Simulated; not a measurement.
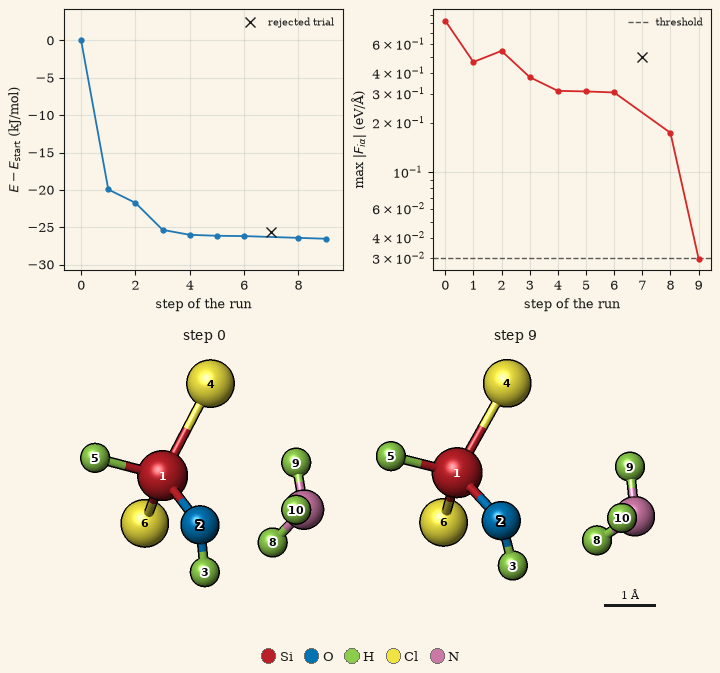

First and last geometry of a relaxation of SiNH5OCl2, with the history of the run. A ball-and-stick model, seen at a tilt.

The run was meant to prepare an end point of a later path (reaction) calculation, from a guessed geometry; whether the relaxed structure still is that end point isn't judged here.

Computed with RKS B3LYP/def2-SVP.

Input file:
```yaml
crystal:
  periodic: [false, false, false]
  atoms:
    - { symbol: Si, position_ang: [-0.097834, 0.151806, 0.02302] }
    - { symbol: O, position_ang: [-0.289431, 0.226269, 1.676608] }
    - { symbol: H, position_ang: [-0.889563, -0.397096, 2.104715] }
    - { symbol: Cl, position_ang: [1.875149, 0.434654, -0.529505] }
    - { symbol: H, position_ang: [-0.793814, 1.306353, -0.577332] }
    - { symbol: Cl, position_ang: [-0.999254, -1.512709, -0.839281] }
    - { symbol: "N", position_ang: [1.404646, -2.164707, 1.309457] }
    - { symbol: H, position_ang: [0.508458, -2.535126, 1.016431] }
    - { symbol: H, position_ang: [1.966409, -1.942282, 0.495141] }
    - { symbol: H, position_ang: [1.280535, -1.315361, 1.883847] }
basis:
  gaussian: { orbitals: def2-SVP }
hamiltonian:
  xc: b3lyp
relax:
  f_tol: 0.03
  max_steps: 50
```

Launched with:
```bash
dft run input.yaml --threads 2 --pin off --max-ram 3072MiB --backend cpu --events-out ev --progress --plain --runs-dir out
```

What do the curves and the structures tell?

It converged. The energy falls by 26.5 kJ/mol in 8 accepted moves (9 points after the start). Largest force component: 0.83 eV/Å at the start, 0.03 eV/Å at the end. The line search rejected the trial step at point 7 of the run, counted from 0. H9 moves most after the best rigid fit: 0.46 Å. Largest moves by element: H 0.46 Å, N 0.43 Å, Si 0.35 Å, Cl 0.29 Å, O 0.21 Å. Some distances before and after: Si1–O2 1.666 → 1.649 Å, N7–H10 1.033 → 1.022 Å, N7–H8 1.013 → 1.022 Å, Si1–Cl4 2.068 → 2.061 Å. Bond angles that change, for instance: H8–N7–H10 110.8° → 105.9°, H8–N7–H9 109.8° → 105.0°, H9–N7–H10 109.4° → 104.7°. Cost: 33 s on 2 threads of Arm Neoverse V1, with other jobs on the host, peak memory 0.25 GiB.

| step | E − E(0), kJ/mol | largest force component, eV/Å | note |
| --- | --- | --- | --- |
| 0 | 0.00 | 0.8323 |  |
| 1 | -19.95 | 0.4667 |  |
| 2 | -21.74 | 0.5451 |  |
| 3 | -25.36 | 0.3778 |  |
| 4 | -26.02 | 0.3115 |  |
| 5 | -26.15 | 0.3091 |  |
| 6 | -26.19 | 0.3046 |  |
| 7 | -25.62 | 0.5016 | rejected |
| 8 | -26.43 | 0.1732 |  |
| 9 | -26.54 | 0.0298 |  |

Limits of the set-up: the start holds two separate molecules, 2.2 Å apart at their closest, whose relative position is a soft coordinate and is computed without a dispersion correction.
